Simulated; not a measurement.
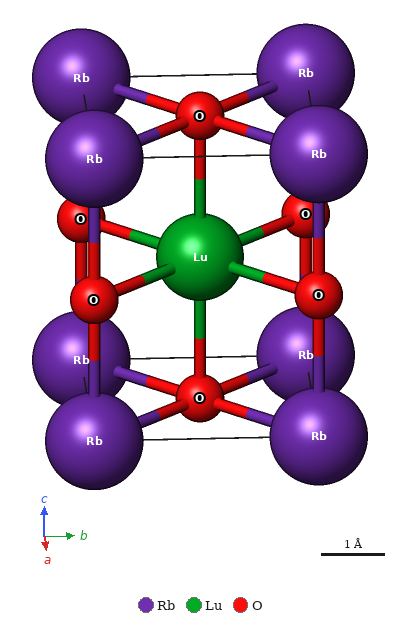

The input geometry (ball-and-stick view of the cell of the calculation, seen at an oblique angle). An atom can appear more than once, as a periodic image. Near neighbours in the periodic cell (some may lie outside the picture): Rb has 6 O at 2.43 to 2.56 Å; Lu has 6 O at 2.43 to 2.56 Å; O has 4 Lu at 2.56 Å and 2 Rb at 2.43 Å; O has 2 Lu at 2.43 Å and 4 Rb at 2.56 Å.

## Run report: RbLuO₂, geometry relaxation (part 1 of 2)

System: RbLuO₂ (P4/mmm, 4 atoms in the cell).
Method: DFT, r2SCAN+rVV10, plane waves, PAW, no spin polarisation.

The structure was built on a prototype by a generator; it need not be a known phase. The geometry comes from this level: PBEsol.

Log
```
Engine: dft, aarch64-unknown-linux-gnu
Pseudopotentials: kind: paw
Pseudopotential: Rb, paw, valence charge 9, recommended cutoff 500 eV (meta_gga), Rb.paw
Pseudopotential: Lu, paw, valence charge 25, recommended cutoff 500 eV (meta_gga), Lu.paw
Pseudopotential: O, paw, valence charge 6, recommended cutoff 500 eV (meta_gga), O.paw
Functional definition: r2SCAN+rVV10
  parameter k0 = 0.174
  parameter k1 = 0.065
  parameter a1 = 4.9479
  exchange = r2scan_x(k0 = k0, k1 = k1, a1 = a1)
  correlation = r2scan_c + rvv10(11.95, 0.0093)
Crystal: 4 atoms, lattice volume = 63.652 Å³
Basis set: ecut = 500 eV, 1625 PW (Γ), exchange–correlation on 120×120×160 points (64 copies of the dense FFT grid, shifted against one another)
Bands: 28, of which v1, the nominal top of the filled ones, is band 23 counted from 1 (22 counted from 0)
Symmetry: 16 space group operations
Space group: P4/mmm (ITA 123), of the structure as read, at distance tolerance 4.0e-5 Å
k-points: 40 of 216
Non-local potential: Rb, projectors of the file, l = 0: 3, l = 1: 2, l = 2: 2
Non-local potential: Lu, projectors of the file, l = 0: 3, l = 1: 2, l = 2: 2, l = 3: 3
Non-local potential: O, projectors of the file, l = 0: 2, l = 1: 2, l = 2: 1
PAW form: soft (Blöchl's): semilocal exchange-correlation on the pseudo side does not see the compensation charge
rVV10 density: all electrons in the spheres
PAW frozen core: Rb, regenerated for the run's functional (the file was generated under x = pbe(κ = 0.804, μ = 0.2195149727645171), c = pbe(β = 0.06672455060314922))
PAW frozen core: Lu, regenerated for the run's functional (the file was generated under x = pbe(κ = 0.804, μ = 0.2195149727645171), c = pbe(β = 0.06672455060314922))
PAW frozen core: O, regenerated for the run's functional (the file was generated under x = pbe(κ = 0.804, μ = 0.2195149727645171), c = pbe(β = 0.06672455060314922))
PAW one-centre angular grid: Rb, 302 points (default); XC on 160 Gauss nodes
PAW one-centre angular grid: Lu, 974 points (default); XC on 160 Gauss nodes
PAW one-centre angular grid: O, 302 points (default); XC on 160 Gauss nodes
Initial density: superposition of atomic densities (neutral atoms: chi_scale 0, normalization atom), corrected by the library's trained network
Initial wavefunctions: pseudopotential atomic-orbital guess
Functional: x = r2scan, c = r2scan + rvv10(b = 11.95, C = 0.0093); τ floored in thin density (d = 2e-4 eV/Å³)
SCF iter   1: F=—  HF=-19156.864592 eV  |F-HF|=—  |Δ(HF+E_count)|=         —  Δρ=9.87e-3  dr2=7.68e-2  dr2_τ=1.08e-1  ethr=1.77e-3  ⟨swp⟩=6.2  Hψ=4841  notcnv=0
preconditioner: auto → Resta (q_TF=auto, 2.585 Å⁻¹)  ε∞=5.4  [insulator: Δε(μ)=0.812 eV  Ē_g=14.793 eV  σ=0.030 eV  W_gap=1.00  n_scr=20 (ndim 8)  ℏωp=30.9 eV  f_vac=0.008  D(μ)=0.00/eV (n_scr^D=0)  ε∞_Penn≈5.4]
SCF iter   2: F=—  HF=-19156.930779 eV  |F-HF|=—  |Δ(HF+E_count)|=   6.62e-2  Δρ=6.40e-3  dr2=2.31e-2  dr2_τ=3.96e-3  ethr=1.67e-4  ⟨swp⟩=2.7  Hψ=2556  notcnv=0  defer=36
SCF iter   3: F=—  HF=-19156.923810 eV  |F-HF|=—  |Δ(HF+E_count)|=   6.97e-3  Δρ=4.06e-3  dr2=9.49e-3  dr2_τ=6.43e-4  ethr=5.03e-5  ⟨swp⟩=2.0  Hψ=2151  notcnv=0  defer=36
SCF iter   4: F=—  HF=-19156.922249 eV  |F-HF|=—  |Δ(HF+E_count)|=   1.56e-3  Δρ=1.74e-3  dr2=3.84e-3  dr2_τ=2.22e-4  ethr=2.06e-5  ⟨swp⟩=2.0  Hψ=2101  notcnv=0  defer=36
SCF iter   5: F=—  HF=-19156.921451 eV  |F-HF|=—  |Δ(HF+E_count)|=   7.98e-4  Δρ=4.89e-4  dr2=2.35e-4  dr2_τ=1.09e-5  ethr=8.34e-6  ⟨swp⟩=2.0  Hψ=1665  notcnv=0  defer=36
SCF iter   6: F=—  HF=-19156.921449 eV  |F-HF|=—  |Δ(HF+E_count)|=   2.37e-6  Δρ=4.44e-4  dr2=1.59e-4  dr2_τ=1.22e-5  ethr=5.11e-7  ⟨swp⟩=2.0  Hψ=2003  notcnv=0  defer=36
SCF iter   7: F=—  HF=-19156.921422 eV  |F-HF|=—  |Δ(HF+E_count)|=   2.72e-5  Δρ=1.87e-4  dr2=2.25e-5  dr2_τ=1.44e-6  ethr=3.45e-7  ⟨swp⟩=2.0  Hψ=1603  notcnv=0  defer=36
SCF iter   8: F=—  HF=-19156.921420 eV  |F-HF|=—  |Δ(HF+E_count)|=   1.91e-6  Δρ=3.97e-5  dr2=1.09e-6  dr2_τ=8.67e-8  ethr=4.89e-8  ⟨swp⟩=2.8  Hψ=1937  notcnv=0  defer=36
SCF iter   9: F=—  HF=-19156.921420 eV  |F-HF|=—  |Δ(HF+E_count)|=   1.79e-7  Δρ=1.38e-5  dr2=1.20e-7  dr2_τ=1.64e-8  ethr=2.37e-9  ⟨swp⟩=2.0  Hψ=1818  notcnv=0  defer=36
SCF iter  10: F=-19156.921420 eV  HF=-19156.921420 eV  |F-HF|=7.31e-10  |Δ(HF+E_count)|=   9.15e-9  Δρ=2.14e-6  dr2=2.33e-9  dr2_τ=8.86e-10  ethr=2.17e-10  ⟨swp⟩=8.9  Hψ=7553  notcnv=0
SCF 1 converged in 10 iterations: F = -19156.921420 eV  dr2 = 2.33e-9
  greatest PAW one-centre occupation: 0.996 electrons in one spin orbital (limit 2), on the Lu atom at site 1 (counted from 0), in its partial waves of l = 3
relax step   1: F+E_penalty+E_count = -19156.92141999 eV  Δ(F+E_penalty+E_count) = +0.000e0 eV  max|allowed force component| = 1.404e-28 eV/Å  Δτ_max = 0.0000 Å  P = +0.588 GPa  Ω = 63.652 Å³  (10 SCF iters, dr2 threshold 1.00e-7 eV, accepted)
Crystal: 4 atoms, lattice volume = 64.319 Å³
rVV10 density: all electrons in the spheres
Initial density: handed on by an earlier stage of this run
Initial wavefunctions: those handed on with the density
iter 1 solved again at ethr=7.91e-7 eV; its pass at ethr=3.10e-3 eV (dr2=3.64e-4 eV) is discarded
SCF iter   1: F=—  HF=-19156.917838 eV  |F-HF|=—  |Δ(HF+E_count)|=         —  Δρ=6.54e-4  dr2=3.32e-4  dr2_τ=2.89e-3  ethr=7.91e-7  ⟨swp⟩=2.0  Hψ=5797  notcnv=0
preconditioner: auto → Resta (q_TF=auto, 2.580 Å⁻¹)  ε∞=5.5  [insulator: Δε(μ)=0.494 eV  Ē_g=14.511 eV  σ=0.030 eV  W_gap=1.00  n_scr=20 (ndim 8)  ℏωp=30.7 eV  f_vac=0.013  D(μ)=0.00/eV (n_scr^D=0)  ε∞_Penn≈5.5]
SCF iter   2: F=—  HF=-19156.921227 eV  |F-HF|=—  |Δ(HF+E_count)|=   3.39e-3  Δρ=3.98e-4  dr2=1.01e-4  dr2_τ=8.79e-6  ethr=7.22e-7  ⟨swp⟩=2.0  Hψ=2237  notcnv=0
SCF iter   3: F=—  HF=-19156.921205 eV  |F-HF|=—  |Δ(HF+E_count)|=   2.27e-5  Δρ=1.97e-4  dr2=3.78e-5  dr2_τ=1.51e-6  ethr=2.19e-7  ⟨swp⟩=2.0  Hψ=1763  notcnv=0
SCF iter   4: F=—  HF=-19156.921195 eV  |F-HF|=—  |Δ(HF+E_count)|=   9.71e-6  Δρ=1.07e-4  dr2=6.35e-6  dr2_τ=2.14e-6  ethr=8.21e-8  ⟨swp⟩=2.0  Hψ=1960  notcnv=0
SCF iter   5: F=—  HF=-19156.921194 eV  |F-HF|=—  |Δ(HF+E_count)|=   1.29e-6  Δρ=4.13e-5  dr2=6.08e-7  dr2_τ=1.75e-7  ethr=1.38e-8  ⟨swp⟩=2.0  Hψ=1798  notcnv=0
SCF iter   6: F=-19156.921194 eV  HF=-19156.921194 eV  |F-HF|=1.39e-7  |Δ(HF+E_count)|=   3.56e-7  Δρ=2.49e-5  dr2=2.57e-7  dr2_τ=4.17e-8  ethr=8.70e-10  ⟨swp⟩=10.0  Hψ=9860  notcnv=0
SCF 2 converged in 6 iterations: F = -19156.921194 eV  dr2 = 2.57e-7
relax step   2: F+E_penalty+E_count = -19156.92119384 eV  Δ(F+E_penalty+E_count) = +2.261e-4 eV  max|allowed force component| = 5.621e-30 eV/Å  Δτ_max = 0.0000 Å  P = -0.564 GPa  Ω = 64.319 Å³  energy of the carried Pulay correction = -2.517e-4 eV  (6 SCF iters, dr2 threshold 4.00e-7 eV, accepted)
Crystal: 4 atoms, lattice volume = 63.989 Å³
rVV10 density: all electrons in the spheres
iter 1 solved again at ethr=1.83e-7 eV; its pass at ethr=3.10e-3 eV (dr2=8.40e-5 eV) is discarded
SCF iter   1: F=—  HF=-19156.921094 eV  |F-HF|=—  |Δ(HF+E_count)|=         —  Δρ=3.25e-4  dr2=7.96e-5  dr2_τ=7.01e-4  ethr=1.83e-7  ⟨swp⟩=2.1  Hψ=5662  notcnv=0
preconditioner: auto → Resta (q_TF=auto, 2.582 Å⁻¹)  ε∞=5.5  [insulator: Δε(μ)=0.483 eV  Ē_g=14.540 eV  σ=0.030 eV  W_gap=1.00  n_scr=20 (ndim 8)  ℏωp=30.8 eV  f_vac=0.011  D(μ)=0.00/eV (n_scr^D=0)  ε∞_Penn≈5.5]
SCF iter   2: F=—  HF=-19156.921912 eV  |F-HF|=—  |Δ(HF+E_count)|=   8.18e-4  Δρ=1.91e-4  dr2=2.28e-5  dr2_τ=2.17e-6  ethr=1.73e-7  ⟨swp⟩=2.0  Hψ=2042  notcnv=0
SCF iter   3: F=—  HF=-19156.921906 eV  |F-HF|=—  |Δ(HF+E_count)|=   5.19e-6  Δρ=9.48e-5  dr2=8.77e-6  dr2_τ=3.18e-7  ethr=4.96e-8  ⟨swp⟩=2.0  Hψ=1760  notcnv=0
SCF iter   4: F=—  HF=-19156.921904 eV  |F-HF|=—  |Δ(HF+E_count)|=   2.35e-6  Δρ=5.06e-5  dr2=1.44e-6  dr2_τ=4.85e-7  ethr=1.91e-8  ⟨swp⟩=2.0  Hψ=1960  notcnv=0
SCF iter   5: F=—  HF=-19156.921904 eV  |F-HF|=—  |Δ(HF+E_count)|=   3.00e-7  Δρ=1.98e-5  dr2=1.42e-7  dr2_τ=3.87e-8  ethr=8.70e-10  ⟨swp⟩=10.0  Hψ=9738  notcnv=0
SCF iter   6: F=-19156.921904 eV  HF=-19156.921904 eV  |F-HF|=4.20e-8  |Δ(HF+E_count)|=   8.91e-8  Δρ=1.31e-5  dr2=7.04e-8  dr2_τ=1.11e-8  ethr=3.08e-10  ⟨swp⟩=9.0  Hψ=8474  notcnv=0
SCF 3 converged in 6 iterations: F = -19156.921904 eV  dr2 = 7.04e-8
  Residual-converged pass: ⟨swp⟩=1.0  Hψ=1281  notcnv=0  max |occ|·‖R‖ = 7.1e-9 eV (tolerance 1.0e-8 eV)  dr2=7.04e-8  dr2_τ=1.11e-8  dr2_onsite=1.02e-8  max |Δocc| = 7.4e-14
relax step   3: F+E_penalty+E_count = -19156.92190386 eV  Δ(F+E_penalty+E_count) = -7.100e-4 eV  max|allowed force component| = 1.846e-29 eV/Å  Δτ_max = 0.0000 Å  P = -0.005 GPa  Ω = 63.989 Å³  energy of the carried Pulay correction = -1.277e-4 eV  (6 SCF iters, dr2 threshold 4.00e-7 eV, accepted)
rVV10 density: all electrons in the spheres
Initial wavefunctions: pseudopotential atomic-orbital guess (no wavefunctions were taken with the density)
iter 1 solved again at ethr=6.64e-8 eV; its pass at ethr=3.10e-3 eV (dr2=3.06e-5 eV) is discarded
SCF iter   1: F=—  HF=-19156.922054 eV  |F-HF|=—  |Δ(HF+E_count)|=         —  Δρ=2.27e-5  dr2=9.52e-8  dr2_τ=9.89e-8  ethr=6.64e-8  ⟨swp⟩=4.0  Hψ=8328  notcnv=0
preconditioner: auto → Resta (q_TF=auto, 2.582 Å⁻¹)  ε∞=5.5  [insulator: Δε(μ)=0.480 eV  Ē_g=14.536 eV  σ=0.030 eV  W_gap=1.00  n_scr=20 (ndim 8)  ℏωp=30.8 eV  f_vac=0.013  D(μ)=0.00/eV (n_scr^D=0)  ε∞_Penn≈5.5]
SCF iter   2: F=—  HF=-19156.922051 eV  |F-HF|=—  |Δ(HF+E_count)|=   3.34e-6  Δρ=1.03e-5  dr2=2.06e-8  dr2_τ=1.19e-8  ethr=2.07e-10  ⟨swp⟩=2.1  Hψ=2017  notcnv=0
SCF iter   3: F=—  HF=-19156.922051 eV  |F-HF|=—  |Δ(HF+E_count)|=   1.24e-8  Δρ=5.48e-6  dr2=5.49e-9  dr2_τ=2.41e-9  ethr=4.48e-11  ⟨swp⟩=2.0  Hψ=1759  notcnv=0
SCF iter   4: F=—  HF=-19156.922051 eV  |F-HF|=—  |Δ(HF+E_count)|=   4.44e-9  Δρ=8.13e-7  dr2=3.90e-10  dr2_τ=8.57e-11  ethr=1.19e-11  ⟨swp⟩=2.0  Hψ=1800  notcnv=0
SCF iter   5: F=—  HF=-19156.922051 eV  |F-HF|=—  |Δ(HF+E_count)|=  4.00e-11  Δρ=5.11e-7  dr2=1.22e-10  dr2_τ=1.95e-11  ethr=1.00e-12  ⟨swp⟩=2.0  Hψ=1798  notcnv=0
SCF iter   6: F=-19156.922051 eV  HF=-19156.922051 eV  |F-HF|=1.09e-11  |Δ(HF+E_count)|=  2.55e-11  Δρ=1.89e-7  dr2=1.46e-11  dr2_τ=3.57e-12  ethr=1.00e-12  ⟨swp⟩=6.2  Hψ=5887  notcnv=0
SCF 4 converged in 6 iterations: F = -19156.922051 eV  dr2 = 1.46e-11
relax step   4: F+E_penalty+E_count = -19156.92205090 eV  Δ(F+E_penalty+E_count) = -1.470e-4 eV  max|allowed force component| = 5.423e-30 eV/Å  Δτ_max = 0.0000 Å  P = -0.006 GPa  Ω = 63.989 Å³  stress off target by 1.10e-2 GPa  SCF on the basis re-selected at this cell (its energy is not comparable with the rows above)  (6 SCF iters)
```

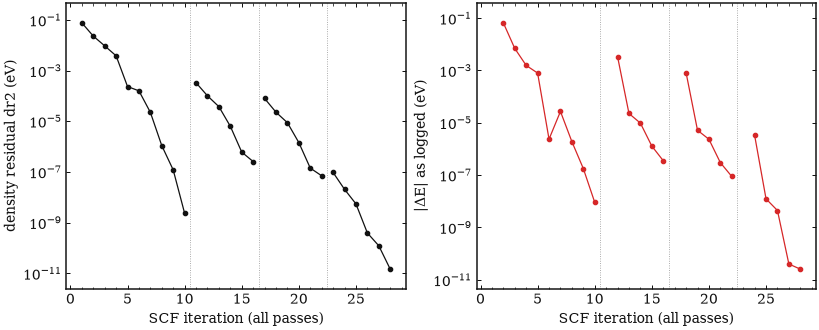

Convergence of the self-consistent field: density residual dr2 and size of the energy change against the SCF iteration. The dotted lines part the SCF passes of the relaxation: geometry steps, rejected trials and re-solves on a re-selected basis. The passes take 10, 6, 6 and 6 iterations.

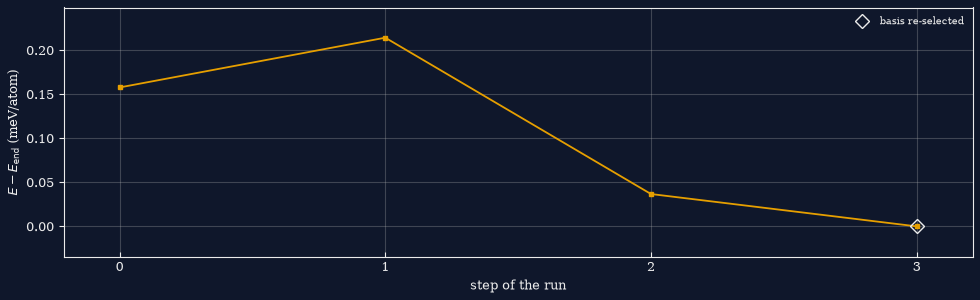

Progress of the relaxation, step by step (the first geometry is step 0 here and step 1 in the log). After 2 geometry steps the energy has fallen by 0.1 meV per atom. All forces vanish by symmetry, so only the cell relaxes. Pressure: 0.59 GPa at the start and −0.01 GPa at the end. The atoms keep their places relative to the cell (all moves are under 0.005 Å). Cell: a = b 3.616 → 3.622 Å (+0.2 %), c 4.868 → 4.877 Å (+0.2 %). Volume +0.5 %. Among the contacts that change: Lu2–O3 2.557 → 2.561 Å, Rb1–O4 2.557 → 2.561 Å, Rb1–O3 2.434 → 2.438 Å, Lu2–O4 2.434 → 2.438 Å. The space group stays P4/mmm (No. 123). A last SCF at the same geometry on a re-selected plane-wave basis shifts the energy by next to nothing (0.0 meV per atom). (Atoms are counted from 1 in the order of the input.)

```
basis re-selected at this cell: Δ(F+E_penalty+E_count) = -1.470e-4 eV, ΔP = -0.002 GPa vs the last step (what re-selecting the basis moved, of the pressure what is left beyond the Pulay correction that the steps carried, after the strain that the cell walked since its last selection, with what the two solves' SCF thresholds leave and, on support functions, any second-order correction that the steps lacked; it is no measure of the basis error at this ecutwfc). This SCF's stress stands 1.10e-2 GPa from its target on what of the cell is left free (relax.cell.stress_tol is 5.00e-2 GPa) and its largest allowed force component is 5.42e-30 eV/Å (relax.f_tol is 1.00e-2 eV/Å): within both
SCF converged after 6 iterations
Free energy (F): -19156.922051 eV
Harris-Foulkes:  -19156.922051 eV  (|F-HF|=1.09e-11)
Internal energy: -19156.922048 eV  (E = F + TS)
E sigma→0 (E₀):  -19156.922049 eV
Entropy (-TS):   -0.000003 eV (-0.001 meV/atom)
Fermi energy:    11.183971 eV
--- Per-component energies (eV) ---
  E_band       = -67.742508
  E_kinetic    = 964.642789
  E_local      = -8136.813469  (includes V_loc(G=0)·N_el)
  E_nonlocal   = 838.146552
  E_hartree    = 3314.265344
  E_xc         = -483.766346
  E_vxc        = -656.777827  (∫ρ·V_xc dr)
  E_paw        = -10335.736636  (= ΣΔE_a)
  E_vpaw       = 256.862749  (= ΣTr[D̂ρ^β])
  E_aug_tail   = 0.001521  (compensation charges beyond the density's cutoff)
  E_vtau       = 37.664464  (kinetic-family band-sum trace: ∫τ·v_τ [+ j·A + Jᵃ·Aᵃ] dr)
  E_ewald      = -5318.128516
  E_core_change = 0.466714  (= ΣΔE_core)
  E_smearing   = -0.000003  (= −TS)
  E_closure    = -0.000000  (closes the sum)
  Σ components = -19156.922051   (vs F -19156.922051, Δ=0.00e0)
```

Run time: the r2SCAN+rVV10 relaxation behind this (4 atoms in its input) took 32 s of wall time on 2 threads of Arm Neoverse V1, with a peak memory of 0.59 GiB. Command: `dft run input.yaml --threads 2 --pin off --max-ram 2211MiB --backend cpu --events-out ev --progress --plain --runs-dir out`. The host was shared with other jobs. The program was a development build.
